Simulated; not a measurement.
## C₂H₄OSi: geometry relaxation

System: C₂H₄OSi.
Method: RKS PBE-D4/def2-SVP.

It belongs to a series of runs on one base structure; here: end point B relaxed. Figures and captions count atoms from 1; the log counts them from 0 in places.

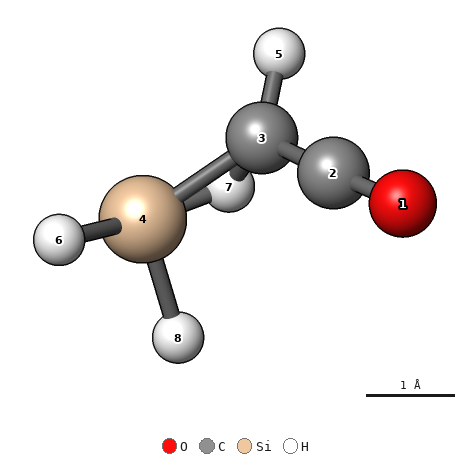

**Figure 1.** The structure as given in the input (ball-and-stick view, seen at a tilt; atoms are numbered from 1 in the order of the input). Bond lengths as drawn: C–C 1.31 Å, C–H 1.09 to 1.11 Å, C–O 1.21 Å, C–Si 1.70 Å and H–Si 1.15 to 1.51 Å.

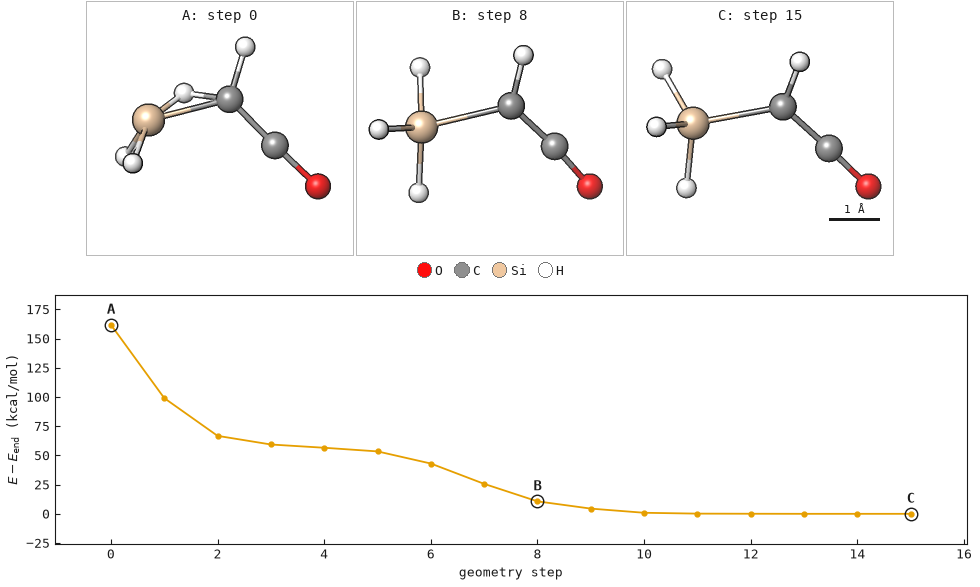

**Figure 2.** Frames of the relaxation (ball-and-stick view, seen at a tilt) above the curves, on which the letters mark them (the first geometry is step 0 here and step 1 in the log).

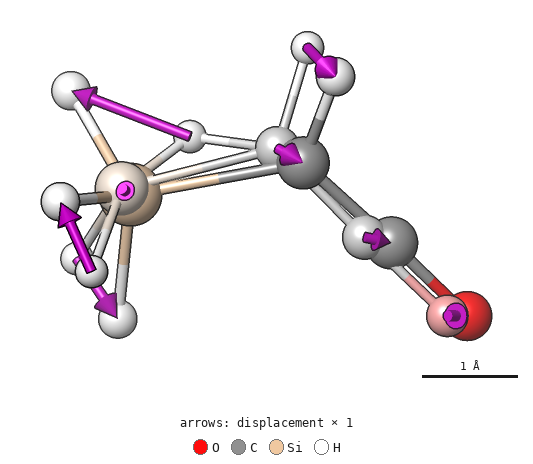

**Figure 3.** Start (faint) and end (solid) with the displacements as pink arrows, at true length (ball-and-stick view, seen at a tilt). The two geometries are laid on each other by the best rigid fit. H7 moves most after the best rigid fit: 1.38 Å. By element the largest moves are H 1.38 Å, O 0.43 Å, C 0.37 Å, Si 0.25 Å. Among the contacts that change: C3–H7 1.090 → 2.787 Å, Si4–H7 1.147 → 1.506 Å, C3–Si4 1.698 → 1.868 Å, O1–C2 1.209 → 1.174 Å. Bonds break: C3–H7 (1.09 → 2.79 Å). Among the angles that change: C3–Si4–H7 39.4° → 110.9°, H6–Si4–H7 153.4° → 107.9°, H7–Si4–H8 85.9° → 109.4°. The energy falls by 161.8 kcal/mol in 15 geometry steps. The largest force component goes from 15 to 0.0032 eV/Å. (Atoms are counted from 1 in the order of the input.)

The input that produced these results follows, with the program's output.

Input file:
```yaml
crystal:
  periodic: [false, false, false]
  atoms:
    - { symbol: O, position_ang: [1.5301, -0.6017, 2.2365] }
    - { symbol: C, position_ang: [1.154, -0.3831, 1.1086] }
    - { symbol: C, position_ang: [0.7795, -0.1867, -0.1354] }
    - { symbol: Si, position_ang: [-0.8205, 0.2564, -0.4895] }
    - { symbol: H, position_ang: [1.5287, -0.291, -0.9426] }
    - { symbol: H, position_ang: [-1.2695, 1.5394, 0.1653] }
    - { symbol: H, position_ang: [-0.07891, -0.60052, -0.66453] }
    - { symbol: H, position_ang: [-1.7827, -0.8078, -0.0514] }
basis:
  gaussian: { orbitals: def2-SVP }
hamiltonian:
  xc: pbe
  dispersion: d4
relax:
  f_tol: 0.02
  max_steps: 50
```

Launch command:
```bash
dft run input.yaml --threads 1 --pin off --max-ram 2048MiB --backend cpu --events-out ev --progress --plain --runs-dir out
```

The program's output:
```
The last accepted step is kept in [file] (removed where the run ends without a failure and the disk answers)
Engine: dft, x86_64-unknown-linux-gnu
Functional definition: PBE
  parameter kappa = 0.804
  parameter beta = 0.06672455060314922
  exchange = pbe_x(kappa = kappa, mu = beta*pi^2/3)
  correlation = pbe_c(beta = beta)
887 factors; their error is unknown
mean field evaluation 1: about -12033.2669 eV, gradient 5.7e1 eV
mean field evaluation 2: about -12018.5227 eV, gradient 8.9e1 eV
mean field evaluation 4: about -12040.7502 eV, gradient 1.5e1 eV
mean field evaluation 8: about -12041.4185 eV, gradient 2.0e-1 eV
mean field evaluation 16: about -12041.3679 eV, gradient 4.6e-4 eV
mean field -12041.36792155 eV, -442.5121091845 hartree, gradient 1.4e-5 eV, S^2 0.000000; 0 other end points of the search recorded, 0 dependent functions left out
the calculation of the forces begins
reference -12041.36794959 eV, -442.5121102151 hartree; 19, 19 occupied and 61, 61 virtual orbitals, 887 factors
relax step   1: F+E_penalty+E_count = -12041.50765072 eV  Δ(F+E_penalty+E_count) = +0.000e0 eV  max|allowed force component| = 1.496e1 eV/Å  Δτ_max = 0.0000 Å  (29 SCF iters, accepted)
these checks for a lower state are left out or cut short: starts, cluster_reference, orbital_swaps, neighbouring_geometries, increment
887 factors; their error is unknown
mean field -12044.09044313 eV, -442.6121600072 hartree, gradient 1.3e-5 eV, S^2 0.000000; 0 other end points of the search recorded, 0 dependent functions left out
[... from here on the field's lines of each further geometry are left out, up to the last ...]
relax step   2: F+E_penalty+E_count = -12044.22962176 eV  Δ(F+E_penalty+E_count) = -2.722e0 eV  max|allowed force component| = 7.540e0 eV/Å  Δτ_max = 0.1974 Å  (38 SCF iters, accepted)
relax step   3: F+E_penalty+E_count = -12045.63099467 eV  Δ(F+E_penalty+E_count) = -1.401e0 eV  max|allowed force component| = 1.733e0 eV/Å  Δτ_max = 0.1944 Å  (38 SCF iters, accepted)
relax step   4: F+E_penalty+E_count = -12045.95216513 eV  Δ(F+E_penalty+E_count) = -3.212e-1 eV  max|allowed force component| = 8.691e-1 eV/Å  Δτ_max = 0.1940 Å  (30 SCF iters, accepted)
relax step   5: F+E_penalty+E_count = -12046.07328466 eV  Δ(F+E_penalty+E_count) = -1.211e-1 eV  max|allowed force component| = 6.623e-1 eV/Å  Δτ_max = 0.1997 Å  (31 SCF iters, accepted)
relax step   6: F+E_penalty+E_count = -12046.20832556 eV  Δ(F+E_penalty+E_count) = -1.350e-1 eV  max|allowed force component| = 1.068e0 eV/Å  Δτ_max = 0.1956 Å  (37 SCF iters, accepted)
relax step   7: F+E_penalty+E_count = -12046.65896169 eV  Δ(F+E_penalty+E_count) = -4.506e-1 eV  max|allowed force component| = 1.812e0 eV/Å  Δτ_max = 0.1977 Å  (36 SCF iters, accepted)
relax step   8: F+E_penalty+E_count = -12047.41345942 eV  Δ(F+E_penalty+E_count) = -7.545e-1 eV  max|allowed force component| = 2.071e0 eV/Å  Δτ_max = 0.1997 Å  (37 SCF iters, accepted)
relax step   9: F+E_penalty+E_count = -12048.06270553 eV  Δ(F+E_penalty+E_count) = -6.492e-1 eV  max|allowed force component| = 1.931e0 eV/Å  Δτ_max = 0.1951 Å  (29 SCF iters, accepted)
relax step  10: F+E_penalty+E_count = -12048.33175320 eV  Δ(F+E_penalty+E_count) = -2.690e-1 eV  max|allowed force component| = 1.307e0 eV/Å  Δτ_max = 0.1998 Å  (30 SCF iters, accepted)
relax step  11: F+E_penalty+E_count = -12048.48657486 eV  Δ(F+E_penalty+E_count) = -1.548e-1 eV  max|allowed force component| = 9.181e-1 eV/Å  Δτ_max = 0.1999 Å  (28 SCF iters, accepted)
relax step  12: F+E_penalty+E_count = -12048.51818795 eV  Δ(F+E_penalty+E_count) = -3.161e-2 eV  max|allowed force component| = 5.892e-1 eV/Å  Δτ_max = 0.1226 Å  (30 SCF iters, accepted)
relax step  13: F+E_penalty+E_count = -12048.52244173 eV  Δ(F+E_penalty+E_count) = -4.254e-3 eV  max|allowed force component| = 3.027e-1 eV/Å  Δτ_max = 0.0579 Å  (28 SCF iters, accepted)
relax step  14: F+E_penalty+E_count = -12048.52543355 eV  Δ(F+E_penalty+E_count) = -2.992e-3 eV  max|allowed force component| = 2.067e-2 eV/Å  Δτ_max = 0.0190 Å  (30 SCF iters, accepted)
relax step  15: F+E_penalty+E_count = -12048.52549669 eV  Δ(F+E_penalty+E_count) = -6.314e-5 eV  max|allowed force component| = 4.489e-2 eV/Å  Δτ_max = 0.0175 Å  (29 SCF iters, accepted)
the calculation of the forces begins
reference -12048.38512248 eV, -442.7699865624 hartree; 19, 19 occupied and 61, 61 virtual orbitals, 887 factors
relax step  16: F+E_penalty+E_count = -12048.52560023 eV  Δ(F+E_penalty+E_count) = -1.035e-4 eV  max|allowed force component| = 3.227e-3 eV/Å  Δτ_max = 0.0055 Å  (31 SCF iters, accepted)
887 factors; their error is unknown
mean field -12048.38509256 eV, -442.7699854627 hartree, gradient 1.5e-5 eV, S^2 0.000000; 1 other end points of the search recorded, 0 dependent functions left out
the calculation of the forces begins
reference -12048.38512248 eV, -442.7699865624 hartree; 19, 19 occupied and 61, 61 virtual orbitals, 887 factors
Total energy: -12048.52563016 eV, -442.7751501243 hartree
Atom 0 at     1.600312    -1.007831     2.357045 Å, force    -0.000267    -0.001143     0.002832 eV/Å
Atom 1 at     1.331496    -0.542313     1.313070 Å, force     0.000138     0.001381    -0.001707 eV/Å
Atom 2 at     0.985589    -0.025764     0.143275 Å, force    -0.000863    -0.002046     0.002656 eV/Å
Atom 3 at    -0.797571     0.023280    -0.412329 Å, force    -0.001926     0.000054    -0.000501 eV/Å
Atom 4 at     1.793328     0.373735    -0.491550 Å, force     0.002707     0.001546    -0.003227 eV/Å
Atom 5 at    -1.241165     1.439753    -0.664402 Å, force    -0.000274    -0.000079     0.000402 eV/Å
Atom 6 at    -0.984768    -0.754275    -1.687970 Å, force     0.000008     0.000240    -0.000542 eV/Å
Atom 7 at    -1.646531    -0.581606     0.669832 Å, force     0.000477     0.000047     0.000088 eV/Å
Dipole moment:     0.032203     0.104007    -0.210363 e Å
```

Trajectory as extended XYZ (Å, eV, eV/Å), 16 frames, from step=1 to step=16:
```
8
Properties=species:S:1:pos:R:3:forces:R:3 step=1 energy=-12041.50765
O     1.5301   -0.6017    2.2365   -1.4262   0.6968  -2.6011
C     1.1540   -0.3831    1.1086    1.6960  -1.2208   4.6090
C     0.7795   -0.1867   -0.1354    7.4075   0.0330   0.9236
Si   -0.8205    0.2564   -0.4895  -14.9649  12.4535   1.4689
H     1.5287   -0.2910   -0.9426    0.2917   0.2902  -0.0259
H    -1.2695    1.5394    0.1653    0.1151   0.1161  -0.2301
H    -0.0789   -0.6005   -0.6645    6.9232 -12.2398  -4.8926
H    -1.7827   -0.8078   -0.0514   -0.0423  -0.1290   0.7482
8
Properties=species:S:1:pos:R:3:forces:R:3 step=2 energy=-12044.22962
O     1.4472   -0.6337    2.2444   -0.6488   0.1880  -0.6146
C     1.1489   -0.4277    1.1195    0.6595  -0.4606   0.9360
C     0.8150   -0.2115   -0.1596    4.4310   0.2916   1.3258
Si   -0.8915    0.2644   -0.4989   -7.5403   5.1654   1.2098
H     1.6102   -0.1810   -0.9442   -0.2218   0.1916   0.3198
H    -1.2753    1.5867    0.1156    0.1120   0.1466  -0.1382
H    -0.0316   -0.6766   -0.7955    2.9074  -5.7864  -3.4301
H    -1.7822   -0.7956    0.1457    0.3011   0.2639   0.3914
8
Properties=species:S:1:pos:R:3:forces:R:3 step=3 energy=-12045.63099
O     1.3944   -0.6458    2.2589   -0.2607  -0.0774   0.3973
C     1.1633   -0.4500    1.1278    0.1825  -0.0576  -0.7519
C     0.8591   -0.2102   -0.1633    0.9710  -0.1184   1.2900
Si   -0.9907    0.2637   -0.4626   -1.7331   1.0894   0.0475
H     1.6446   -0.1346   -0.9166    0.2990   0.3376  -0.1938
H    -1.2731    1.6348    0.0917    0.0051   0.0961  -0.0691
H     0.0137   -0.7482   -0.9704    0.5174  -1.3080  -1.2864
H    -1.7705   -0.7847    0.2614    0.0188   0.0382   0.5664
8
Properties=species:S:1:pos:R:3:forces:R:3 step=4 energy=-12045.95217
O     1.3267   -0.6768    2.2755   -0.2233  -0.1191  -0.0588
C     1.1527   -0.4896    1.1277    0.1932   0.0365  -0.3748
C     0.8776   -0.2382   -0.1630    0.8691   0.1216   0.2441
Si   -1.0403    0.2351   -0.4646   -0.2051  -0.2398  -0.1283
H     1.6933   -0.0248   -0.9014   -0.4789   0.0598   0.4987
H    -1.2629    1.6478    0.0314    0.0144   0.0309  -0.1204
H     0.0368   -0.7835   -1.1280   -0.3561  -0.0752  -0.2011
H    -1.7433   -0.7449    0.4493    0.1867   0.1853   0.1408
8
Properties=species:S:1:pos:R:3:forces:R:3 step=5 energy=-12046.07329
O     1.3269   -0.8068    2.2723   -0.1893  -0.1320  -0.3650
C     1.1618   -0.5484    1.1338    0.1200   0.2402  -0.1922
C     0.8800   -0.2199   -0.1372    0.2249   0.1272   0.6623
Si   -1.0647    0.2117   -0.4915    0.1672  -0.6273   0.3220
H     1.6643    0.0877   -0.8421    0.0488   0.0588   0.0578
H    -1.3089    1.6758   -0.1552    0.0592  -0.0775  -0.1351
H     0.0212   -0.7905   -1.1624   -0.5117   0.0695  -0.1158
H    -1.6399   -0.6846    0.6092    0.0809   0.3410  -0.2340
8
Properties=species:S:1:pos:R:3:forces:R:3 step=6 energy=-12046.20833
O     1.3464   -0.9506    2.2543   -0.1323  -0.0233  -0.6247
C     1.1916   -0.5864    1.1388    0.0612   0.3447  -0.0574
C     0.9013   -0.1595   -0.0987    0.1226   0.1785   1.0682
Si   -1.0775    0.1595   -0.4784    0.7652  -0.4128   0.6501
H     1.6756    0.2034   -0.7925   -0.0860  -0.0738   0.0569
H    -1.3376    1.6731   -0.3487    0.0463  -0.4384  -0.1937
H    -0.0242   -0.8048   -1.1840   -0.8682   0.0886  -0.3956
H    -1.6350   -0.6096    0.7360    0.0912   0.3365  -0.5037
8
Properties=species:S:1:pos:R:3:forces:R:3 step=7 energy=-12046.65896
O     1.3805   -1.0888    2.2449   -0.1634   0.4942  -1.4267
C     1.2328   -0.5987    1.1628    0.0738   0.0607   0.5483
C     0.9349   -0.0650   -0.0276   -0.1869   0.1921   1.8122
Si   -1.0415    0.1127   -0.4332    1.7862   0.1523   0.8736
H     1.6971    0.2930   -0.7301   -0.0039  -0.0843  -0.0691
H    -1.3677    1.6449   -0.5421    0.0237  -0.9970  -0.2051
H    -0.1599   -0.8288   -1.2711   -1.5250  -0.0336  -0.8717
H    -1.6355   -0.5444    0.8234   -0.0046   0.2156  -0.6615
8
Properties=species:S:1:pos:R:3:forces:R:3 step=8 energy=-12047.41346
O     1.4085   -1.1488    2.2462   -0.1613   0.8698  -1.6889
C     1.2605   -0.5826    1.1961    0.1649  -0.4500   1.2097
C     0.9631    0.0211    0.0514   -0.4152   0.2929   1.1896
Si   -0.9612    0.1052   -0.3931    2.0709   0.2488   0.7862
H     1.7168    0.3112   -0.6966   -0.0364  -0.0870   0.0887
H    -1.3840    1.5928   -0.6237    0.0460  -1.0137  -0.1863
H    -0.3278   -0.8537   -1.3764   -1.5966   0.0262  -0.8410
H    -1.6352   -0.5202    0.8231   -0.0723   0.1129  -0.5580
8
Properties=species:S:1:pos:R:3:forces:R:3 step=9 energy=-12048.06271
O     1.4290   -1.1600    2.2489   -0.1336   0.9633  -1.5702
C     1.2762   -0.5590    1.2230    0.3851  -1.0263   1.9309
C     0.9835    0.0786    0.1125   -0.0178   0.5338   0.1117
Si   -0.8484    0.1139   -0.3470    0.8266  -0.2453  -0.0997
H     1.7290    0.3086   -0.6712   -0.0559  -0.0480   0.2670
H    -1.3879    1.5214   -0.6531    0.1574  -0.6099  -0.1195
H    -0.5007   -0.8658   -1.4660   -1.1940   0.3667  -0.2663
H    -1.6400   -0.5126    0.7800    0.0322   0.0657  -0.2539
8
Properties=species:S:1:pos:R:3:forces:R:3 step=10 energy=-12048.33175
O     1.4404   -1.1315    2.2689   -0.0474   0.5769  -0.9255
C     1.2800   -0.5517    1.2440    0.2739  -0.6860   1.3069
C     0.9866    0.0690    0.1219   -0.0112   0.3009   0.0748
Si   -0.8241    0.0776   -0.3506    0.4983  -0.1141  -0.3318
H     1.7612    0.3475   -0.6078    0.0400   0.0207   0.0754
H    -1.3366    1.4744   -0.6852    0.0374  -0.3816   0.0094
H    -0.6719   -0.8312   -1.5631   -0.7643   0.2388   0.0434
H    -1.5949   -0.5292    0.7989   -0.0266   0.0444  -0.2526
8
Properties=species:S:1:pos:R:3:forces:R:3 step=11 energy=-12048.48658
O     1.5368   -1.0907    2.3181   -0.1586   0.5031  -0.9181
C     1.3133   -0.5557    1.2833    0.1985  -0.4591   0.9134
C     0.9896    0.0224    0.1377   -0.0779   0.0728   0.1611
Si   -0.8057    0.0577   -0.3915    0.1797  -0.1697  -0.0789
H     1.7851    0.3873   -0.5275    0.0842   0.0222  -0.0014
H    -1.3000    1.4558   -0.6952    0.0694  -0.1580  -0.0071
H    -0.8605   -0.8138   -1.6271   -0.2816   0.1621   0.0420
H    -1.6180   -0.5379    0.7292   -0.0138   0.0266  -0.1109
8
Properties=species:S:1:pos:R:3:forces:R:3 step=12 energy=-12048.51819
O     1.6269   -1.0382    2.3424    0.1418  -0.2445   0.5892
C     1.3440   -0.5497    1.3198   -0.0847   0.2328  -0.5859
C     0.9823   -0.0133    0.1649   -0.0312   0.0655  -0.1610
Si   -0.8024    0.0181   -0.3977    0.0800   0.0549  -0.0576
H     1.7674    0.4005   -0.4985   -0.0901  -0.0833   0.1814
H    -1.2227    1.4285   -0.6991   -0.0358   0.0641   0.0315
H    -0.9630   -0.7632   -1.6713   -0.0224  -0.0738  -0.0245
H    -1.6918   -0.5577    0.6666    0.0424  -0.0158   0.0269
8
Properties=species:S:1:pos:R:3:forces:R:3 step=13 energy=-12048.52244
O     1.5714   -1.0219    2.3465    0.1665  -0.1399   0.3027
C     1.3379   -0.5444    1.3032   -0.2420   0.1213  -0.2523
C     0.9911   -0.0156    0.1390    0.1466   0.0280  -0.0344
Si   -0.7967    0.0207   -0.4035    0.0679   0.0188  -0.0590
H     1.7987    0.3930   -0.4947   -0.0870  -0.0269   0.0293
H    -1.2366    1.4325   -0.6720   -0.0260   0.0420   0.0038
H    -0.9799   -0.7650   -1.6724   -0.0229  -0.0263  -0.0267
H    -1.6453   -0.5743    0.6810   -0.0031  -0.0169   0.0365
8
Properties=species:S:1:pos:R:3:forces:R:3 step=14 energy=-12048.52543
O     1.5878   -1.0154    2.3536   -0.0004   0.0003  -0.0033
C     1.3286   -0.5439    1.3098    0.0125   0.0158  -0.0194
C     0.9905   -0.0200    0.1405   -0.0169  -0.0128   0.0140
Si   -0.7958    0.0229   -0.4106    0.0207   0.0063  -0.0082
H     1.7983    0.3831   -0.4929   -0.0163  -0.0105   0.0174
H    -1.2419    1.4374   -0.6678   -0.0020   0.0038   0.0005
H    -0.9860   -0.7608   -1.6818   -0.0013  -0.0018  -0.0040
H    -1.6410   -0.5784    0.6764    0.0038  -0.0012   0.0031
8
Properties=species:S:1:pos:R:3:forces:R:3 step=15 energy=-12048.52550
O     1.6042   -1.0104    2.3569    0.0055   0.0004  -0.0009
C     1.3335   -0.5437    1.3140   -0.0110  -0.0116   0.0268
C     0.9836   -0.0261    0.1464    0.0110   0.0213  -0.0449
Si   -0.7976    0.0239   -0.4135   -0.0158  -0.0132   0.0224
H     1.7886    0.3762   -0.4904    0.0101  -0.0016   0.0046
H    -1.2402    1.4401   -0.6682    0.0023   0.0017  -0.0002
H    -0.9844   -0.7559   -1.6877    0.0028   0.0006  -0.0026
H    -1.6471   -0.5792    0.6694   -0.0050   0.0022  -0.0053
8
Properties=species:S:1:pos:R:3:forces:R:3 step=16 energy=-12048.52560
O     1.6003   -1.0078    2.3570   -0.0003  -0.0011   0.0028
C     1.3315   -0.5423    1.3131    0.0001   0.0014  -0.0017
C     0.9856   -0.0258    0.1433   -0.0009  -0.0020   0.0027
Si   -0.7976    0.0233   -0.4123   -0.0019   0.0001  -0.0005
H     1.7933    0.3737   -0.4915    0.0027   0.0015  -0.0032
H    -1.2412    1.4398   -0.6644   -0.0003  -0.0001   0.0004
H    -0.9848   -0.7543   -1.6880    0.0000   0.0002  -0.0005
H    -1.6465   -0.5816    0.6698    0.0005   0.0000   0.0001
```

Key numbers:

```tsv
quantity	value
outcome	converged
total energy	−12048.5256 eV
mean-field energy	−12048.3851 eV
largest force (length of the vector) at the end	0.004 eV/Å
hardware	1 thread of Intel Xeon @ 2.50GHz (Skylake/Cascade Lake), 189 GiB of memory available, shared host
wall time	68 s
peak memory	0.15 GiB
```
